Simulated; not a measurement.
# SnF: a trial structure relaxed, part 2 of 2

The task: take a trial cell of SnF to zero force and stress.

DFT PBE, scalar-relativistic, plane waves, PAW. Earlier steps stand in the parts before.

### 4 Final relaxation

The end of the coarse run is made exact in the group found at a tolerance of 0.06 Å and reduced to its primitive cell.

Contents of input.yaml:

```yaml
crystal:
  lattice:
    - [3.3253089813, 0.0, 0.0]
    - [0.0, 3.3253089813, 0.0]
    - [0.0, 0.0, 3.3253089813]
  atoms:
    - { symbol: Sn, position: [0.0, 0.0, 0.0] }
    - { symbol: F, position: [0.5, 0.5, 0.5] }
basis:
  ecutwfc: 420
kpoints:
  mp_grid: { grid: [16, 16, 16] }
hamiltonian:
  xc: pbe
scf:
  occupations: { method: gaussian, width: 0.1 }
output:
  forces: true
  stress: true
  eigenvalues: true
  write_density: true
  write_potential: true
  elf: true
  volumetric_format: npy
relax:
  adjacent_minimum: "off"
  f_tol: 0.01
  max_steps: 80
  cell: { stress_tol: 0.05 }
```

Started as:

```sh
> dft run input.yaml --threads 1 --pin off --max-ram 2560MiB --backend cpu --events-out ev --progress --plain --runs-dir out
```

Standard output (excerpt; [...] marks lines left out):

```text
Warning: RAYON_NUM_THREADS=1 ignored (pool sized by the plan → 1); use --threads N
[...]
Pseudopotentials: kind: paw
Pseudopotential: Sn, paw, valence charge 14, recommended cutoff 420 eV (normal), Sn.paw
Pseudopotential: F, paw, valence charge 7, recommended cutoff 420 eV (normal), F.paw
Functional definition: PBE
[...]
Crystal: 2 atoms, lattice volume = 36.770 Å³
Basis set: ecut = 420 eV, 739 PW (Γ), exchange–correlation on 48×48×48 points (8 copies of the dense FFT grid, shifted against one another)
Bands: 15, of which v1, the nominal top of the filled ones, is band 11 counted from 1 (10 counted from 0)
Symmetry: 48 space group operations
Space group: Pm-3m (ITA 221), of the structure as read, at distance tolerance 3.3e-5 Å
k-points: 165 of 4096
[...]
SCF iter   1: F=—  HF=-6831.937814 eV  |F-HF|=—  |Δ(HF+E_count)|=         —  Δρ=1.43e-3  dr2=5.58e-4  ethr=1.77e-3  ⟨swp⟩=5.1  Hψ=12375  notcnv=0
[...]
--- Stress (GPa, compression-positive) ---
       -0.014269      -0.000000       0.000000
       -0.000000      -0.014269       0.000000
        0.000000       0.000000      -0.014269
  P = ⅓ Tr σ = -0.0143 GPa (-0.143 kbar)
--- Band table (eV; the first three rows and the last of 165) ---
  k-point 0: bands = ["-14.0230", "-12.9024", "-12.9024", "-12.7076", "-12.7076", "-12.7076", "0.3899", "4.5576", "4.5576", "4.5576", "14.5504", "14.5504", "14.5504", "16.3076", "16.3076"]
[...]
--- Relaxed structure (3 steps of the walk, 2 accepted, 1 SCFs on fresh bases) ---
  F+E_penalty+E_count = -6831.93698166 eV   max|allowed force component| = 2.748e-29 eV/Å   (the final SCF, on the basis selected at the relaxed cell)
  cell:  # Å, volume = 36.6602 Å³
    - [3.3219899085201154, 6.419766481290786e-35, 0.0]
    - [6.419766481290786e-35, 3.3219899085201154, 0.0]
    - [0.0, 0.0, 3.3219899085201154]
  atoms:
    - { symbol: Sn, position: [-1.4046799582686116e-46, 5.487031086986763e-48, -2.633774921753647e-47] }
    - { symbol: F, position: [0.49999999999999994, 0.49999999999999994, 0.49999999999999994] }
```

It took 17 s on 1 thread of Arm Neoverse V2, shared host; peak memory 0.37 GiB.

The steps of the relaxation:

```csv
step,energy from step 1 (eV/cell),largest force component (eV/Å),pressure (GPa),volume (Å³)
1,0.0000,0.0000,-0.19,36.77
2,-0.0006,0.0000,0.24,36.52
3,-0.0003,0.0000,0.00,36.66
4,-0.0001,0.0000,-0.01,36.66
```

Step 1 is the start. Step 4 repeats the geometry before it on a plane-wave basis chosen anew for that cell, so its energy need not be comparable with the rows above. Step 2 was tried and not accepted. The walk judges its steps with a correction for the finite basis (Pulay term) that this column leaves out, so accepted steps can climb here and lower ones be refused.

|  | before | after | change |
| --- | --- | --- | --- |
| a (Å) | 3.325 | 3.322 | -0.1 % |
| b (Å) | 3.325 | 3.322 | -0.1 % |
| c (Å) | 3.325 | 3.322 | -0.1 % |
| volume (Å³/atom) | 18.39 | 18.33 | -0.3 % |
| shortest distance (Å) | 2.880 | 2.877 | -0.1 % |
| space group (0.01 Å) | Pm-3m | Pm-3m | same |

Forces and stress were held to the start's 48 operations: a distortion of lower symmetry was not tested.

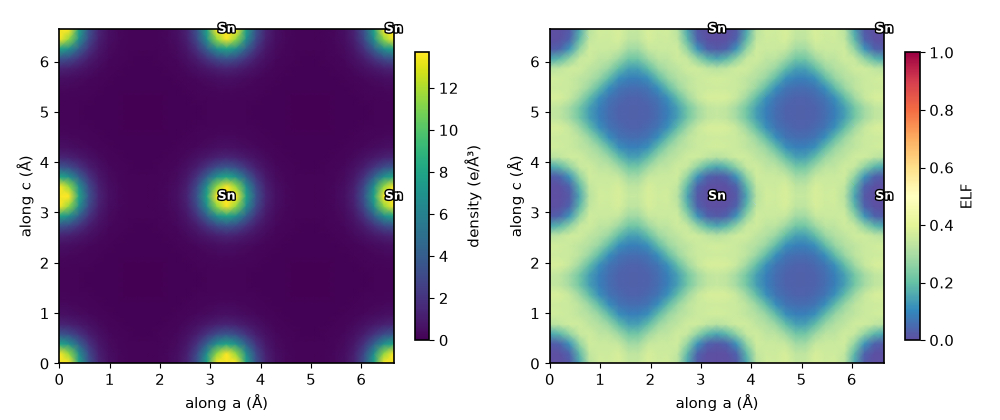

Density (left) and ELF (right) in a lattice plane of the grid's cell (edges 3.32 and 3.32 Å, at 0.000 of the third edge), which holds Sn. Only atoms in the plane are labelled; the density scale stops at 13.69 e/Å³. Both are smooth fields of the valence electrons: close to the nuclei they are not physical.

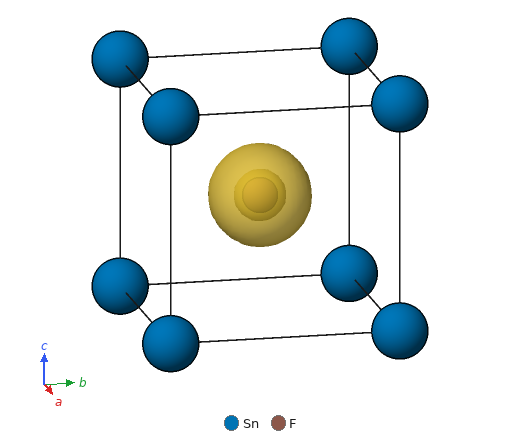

Surface of ELF = 0.75, drawn in one cell.

Maxima of ELF outside the ion cores: 0.81 in the shell around F, 0.6 Å from F.

### 5 A run with other settings

Contents of input.yaml:

```yaml
crystal:
  lattice:
    - [3.3219899085, 0.0, 0.0]
    - [0.0, 3.3219899085, 0.0]
    - [0.0, 0.0, 3.3219899085]
  atoms:
    - { symbol: Sn, position: [0.0, 0.0, 0.0] }
    - { symbol: F, position: [0.5, 0.5, 0.5] }
basis:
  ecutwfc: 420
kpoints:
  mp_grid: { grid: [16, 16, 16] }
hamiltonian:
  xc: pbe
  hubbard: { sites: [{ species: Sn, l: f, u_eff: 4.0 }] }
scf:
  occupations: { method: gaussian, width: 0.1 }
  max_iter: 60
output:
  forces: true
  eigenvalues: true
  stress: true
```

Started as:

```sh
> dft run input.yaml --threads 1 --pin off --max-ram 2560MiB --backend cpu --events-out ev --progress --plain --runs-dir out
```

Standard output:

```text
Error: inconsistent input (hamiltonian.hubbard.sites[].l, hamiltonian.hubbard.sites[].shell): the file of Sn doesn't list 4f, and it can't be added: PBE doesn't bind the shell 4f of the free atom, whose level lies at +1.05 eV. Type an atom or ion with it (hamiltonian.pseudopotentials.projection_atoms), take another file or name another shell
```

Wall time 0.11 s (1 thread of Arm Neoverse V2, shared host); peak memory 0.076 GiB.

### 6 What went wrong

Nothing was computed: the input was turned down at the start. It says: «inconsistent input (hamiltonian.hubbard.sites[].l, hamiltonian.hubbard.sites[].shell): the file of Sn doesn't list 4f, and it can't be added: PBE doesn't bind the shell 4f of the free atom, whose level lies at +1.05 eV ...»

The suspect setting: hamiltonian.hubbard.sites is [{species: Sn, l: f, u_eff: 4.0}]. The Hubbard term names a species or shell that the system's potentials don't have.

What to do: delete hamiltonian.hubbard.sites.

### 7 Outcome

This closing draws on all 2 parts. Changes of volume or cell count from the first structure of part 1.

| quantity | value |
| --- | --- |
| symmetry at the end (tolerance 0.05 Å) | space group Pm-3m (No. 221) |
| conventional cell | a = 3.322 Å, b = 3.322 Å, c = 3.322 Å, α = 90.00°, β = 90.00°, γ = 90.00° |
| volume | 18.33 Å³/atom |
| energy over the elements (uncorrected; H, N, O, F and Cl as molecules), grey Sn | -1.06 eV/atom |
| gap on the mesh | none (metal) |

**Reading.** The space group Pm-3m (No. 221) is kept, and the volume per atom grows by 14.2 % from the first guess. It lies below the elements, which doesn't yet make it stable: competing phases were not computed in this session. No finished test with a distortion of lower symmetry is shown, so the end may be a saddle point. The final runs have no spin polarisation, so no magnetic state was tried and one may lie lower.
